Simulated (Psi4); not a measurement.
**SiHCl₃: single-point calculation**

- system: SiHCl₃
- method: BP86/pcseg-1, RKS (Psi4 1.11)

The geometry comes from this level: PBE0-D4/def2-TZVP.

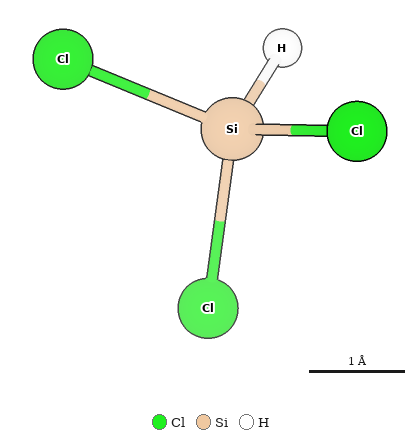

The structure as given in the input (ball-and-stick view, seen at a tilt). Bond lengths as drawn: Cl–Si 2.03 Å and H–Si 1.47 Å.

Input file (job.in):
```
memory 1600 MB

molecule {
  0 1
  Cl     1.690930    -0.571430     0.891880
  Si    -0.081300    -0.012690     0.075440
  Cl     0.017700     1.933700    -0.491290
  Cl    -0.476020    -1.170520    -1.544190
  H     -1.151310    -0.179060     1.068150
  symmetry c1
}

set {
  reference            rks
  puream               true
  scf_type             pk
  dft_radial_points    99
  dft_spherical_points 590
}

energy_value, wavefunction = energy('bp86/pcseg-1', return_wfn=True)
```

Launch command:
```bash
psi4 -i job.in -o job.out -n 1
```

Output:
```
Psi4 1.11 release

   => Loading Basis Set <=

    Name: PCSEG-1
    Role: ORBITAL
    Keyword: BASIS

         ---------------------------------------------------------
                                   SCF
                              RKS Reference
                        1 Threads,   1525 MiB Core
         ---------------------------------------------------------

  ==> Geometry <==

    Molecular point group: c1
    Full point group: C1

    Geometry (in Angstrom), charge = 0, multiplicity = 1:

       Center              X                  Y                   Z               Mass
    ------------   -----------------  -----------------  -----------------  -----------------
         CL           1.394658983950    -0.617510579625     1.166754391681    34.968852682000
         SI          -0.377571016050    -0.058770579625     0.350314391681    27.976926534650
         CL          -0.278571016050     1.887619420375    -0.216415608319    34.968852682000
         CL          -0.772291016050    -1.216600579625    -1.269315608319    34.968852682000
         H           -1.447581016050    -0.225140579625     1.343024391681     1.007825032230

  Running in c1 symmetry.

  Rotational constants: A =      0.08175  B =      0.08174  C =      0.04387 [cm^-1]
  Rotational constants: A =   2450.65873  B =   2450.52541  C =   1315.19335 [MHz]
  Nuclear repulsion =  338.990847764318517

  Charge       = 0
  Multiplicity = 1
  Electrons    = 66
  Nalpha       = 33
  Nbeta        = 33

  ==> Algorithm <==

  SCF Algorithm Type is PK.
  DIIS enabled.
  MOM disabled.
  Fractional occupation disabled.
  Guess Type is SAD.
  Energy threshold   = 1.00e-06
  Density threshold  = 1.00e-06
  Integral threshold = 1.00e-12

  ==> Primary Basis <==

  Basis Set: PCSEG-1
    Blend: PCSEG-1
    Number of shells: 35
    Number of basis functions: 77
    Number of Cartesian functions: 81
    Spherical Harmonics?: true
    Max angular momentum: 2

  ==> DFT Potential <==

   => LibXC <=

    Version 7.1.2

   => Composite Functional: BP86 <=

    BP86 GGA Exchange-Correlation Functional

    Deriv               =              1
    GGA                 =           TRUE
    Meta                =          FALSE

    Exchange Hybrid     =          FALSE
    MP2 Hybrid          =          FALSE

   => Exchange Functionals <=

    1.0000     XC_GGA_X_B88

   => Correlation Functionals <=

    1.0000     XC_GGA_C_P86

   => LibXC Density Thresholds  <==

    XC_GGA_C_P86:  1.00E-15
    XC_GGA_X_B88:  1.00E-15

   => Molecular Quadrature <=

    Radial Scheme          =       TREUTLER
    Pruning Scheme         =           NONE
    Nuclear Scheme         =       TREUTLER

    Blocking Scheme        =         OCTREE
    BS radius alpha        =              1
    Pruning alpha          =              1
    Radial Points          =             99
    Spherical Points       =            590
    Total Points           =         275044
    Total Blocks           =           2132
    Max Points             =            256
    Max Functions          =             74
    Weights Tolerance      =       1.00E-15

  ==> Integral Setup <==

  Using in-core PK algorithm.
   Calculation information:
      Number of atoms:                   5
      Number of AO shells:              35
      Number of primitives:             93
      Number of atomic orbitals:        81
      Number of basis functions:        77

      Integral cutoff                 1.00e-12
      Number of threads:                 1

  Performing in-core PK
  Using 9021012 doubles for integral storage.
  We computed 170293 shell quartets total.
  Whereas there are 198765 unique shell quartets.

  ==> DiskJK: Disk-Based J/K Matrices <==

    J tasked:                  Yes
    K tasked:                   No
    wK tasked:                  No
    Memory [MiB]:              671
    Schwarz Cutoff:          1E-12

  Cached 100.0% of DFT collocation blocks in 0.462 [GiB].

  Minimum eigenvalue in the overlap matrix is 9.4659772987E-03.
  Reciprocal condition number of the overlap matrix is 2.2615139820E-03.
    Using symmetric orthogonalization.

  ==> Pre-Iterations <==

  SCF Guess: Superposition of Atomic Densities via on-the-fly atomic UHF (no occupation information).

   -------------------------
    Irrep   Nso     Nmo
   -------------------------
     A         77      77
   -------------------------
    Total      77      77
   -------------------------

  ==> Iterations <==

                        Total Energy        Delta E     RMS |[F,P]|

   @RKS iter SAD: -1671.04187345036917   -1.67104e+03   0.00000e+00
   @RKS iter   1: -1670.86058320830875    1.81290e-01   4.45058e-03 DIIS/ADIIS
   @RKS iter   2: -1670.86657170284388   -5.98849e-03   4.50762e-03 DIIS/ADIIS
   @RKS iter   3: -1670.93904532992337   -7.24736e-02   5.99038e-04 DIIS/ADIIS
   @RKS iter   4: -1670.94023933351832   -1.19400e-03   1.84301e-04 DIIS/ADIIS
   @RKS iter   5: -1670.94037010741431   -1.30774e-04   2.65395e-05 DIIS
   @RKS iter   6: -1670.94037310252565   -2.99511e-06   6.41878e-06 DIIS
   @RKS iter   7: -1670.94037325184490   -1.49319e-07   1.00586e-06 DIIS
   @RKS iter   8: -1670.94037324999954    1.84536e-09   1.78413e-07 DIIS
  Energy and wave function converged.

  ==> Post-Iterations <==

   Electrons on quadrature grid:
      Ntotal   =   66.0000007600 ; deviation = 7.600e-07

    Orbital Energies [Eh]
    ---------------------

    Doubly Occupied:

       1A   -100.724802     2A   -100.724796     3A   -100.724792
       4A    -65.564629     5A     -9.200538     6A     -9.200535
       7A     -9.200531     8A     -7.026790     9A     -7.026788
      10A     -7.026785    11A     -7.019093    12A     -7.019092
      13A     -7.019088    14A     -7.019013    15A     -7.019008
      16A     -7.019005    17A     -5.174243    18A     -3.589130
      19A     -3.589130    20A     -3.585366    21A     -0.814742
      22A     -0.777374    23A     -0.777373    24A     -0.516951
      25A     -0.409174    26A     -0.409172    27A     -0.405152
      28A     -0.336733    29A     -0.336731    30A     -0.316801
      31A     -0.316799    32A     -0.313298    33A     -0.302729

    Virtual:

      34A     -0.048509    35A     -0.024778    36A     -0.024777
      37A      0.031486    38A      0.104531    39A      0.122919
      40A      0.122924    41A      0.126132    42A      0.254536
      43A      0.254538    44A      0.287896    45A      0.294575
      46A      0.294577    47A      0.335941    48A      0.367511
      49A      0.367511    50A      0.384884    51A      0.384887
      52A      0.389035    53A      0.483775    54A      0.550088
      55A      0.550088    56A      0.585995    57A      0.586005
      58A      0.622634    59A      0.630719    60A      0.642433
      61A      0.642434    62A      0.655481    63A      0.672949
      64A      0.672958    65A      0.696945    66A      0.718435
      67A      0.718440    68A      0.734963    69A      0.857050
      70A      0.857062    71A      0.858211    72A      1.042118
      73A      1.155521    74A      1.155545    75A      1.835303
      76A      1.835306    77A      2.366988

    Final Occupation by Irrep:
              A
    DOCC [    33 ]
    NA   [    33 ]
    NB   [    33 ]

  @RKS Final Energy: -1670.94037324999954

   => Energetics <=

    Nuclear Repulsion Energy =            338.9908477643185165
    One-Electron Energy =               -2983.4728643917824229
    Two-Electron Energy =                1079.8277882784943813
    DFT Exchange-Correlation Energy =    -106.2861449010300703
    Empirical Dispersion Energy =           0.0000000000000000
    VV10 Nonlocal Energy =                  0.0000000000000000
    Total Energy =                      -1670.9403732499995385

Computation Completed

Properties will be evaluated at   0.000000,   0.000000,   0.000000 [a0]

Properties computed using the SCF density matrix

 Multipole Moments:

 ------------------------------------------------------------------------------------
     Multipole            Electronic (a.u.)      Nuclear  (a.u.)        Total (a.u.)
 ------------------------------------------------------------------------------------

 L = 1.  Multiply by 2.5417464519 to convert [e a0] to [Debye]
 Dipole X            :          1.3739877           -1.6800177           -0.3060300
 Dipole Y            :          0.2136558           -0.2613269           -0.0476711
 Dipole Z            :         -1.2747260            1.5586836            0.2839576
 Magnitude           :                                                    0.4201890

 ------------------------------------------------------------------------------------

	total time  =          6 seconds =       0.10 minutes

    Psi4 run time: 0:00:05.56
```

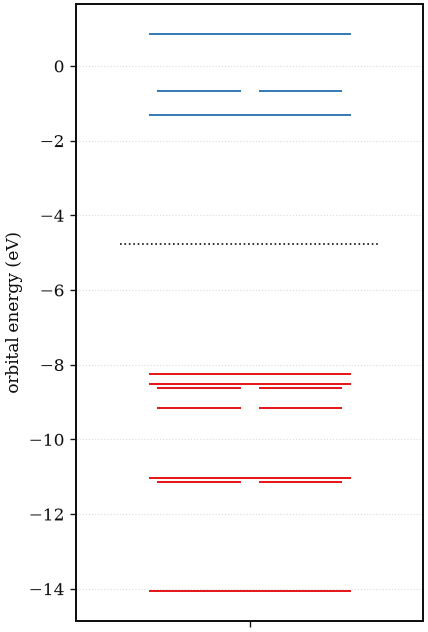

Orbital energies near the frontier; the dotted line parts filled from empty levels, and levels within 0.02 eV of each other stand side by side. Highest filled −8.24 eV, lowest empty −1.32 eV, 6.92 eV apart.

Summary:

| quantity | value |
| --- | --- |
| outcome | converged |
| total energy | −1670.940373 hartree |
| basis functions | 77 |
| HOMO | −8.24 eV |
| LUMO | −1.32 eV |
| dipole moment | 1.07 D |
| hardware | 1 thread of Intel Xeon (Sapphire Rapids), 16 GiB of memory available, shared host |
| wall time | 6.9 s |
| peak memory | 0.76 GiB |
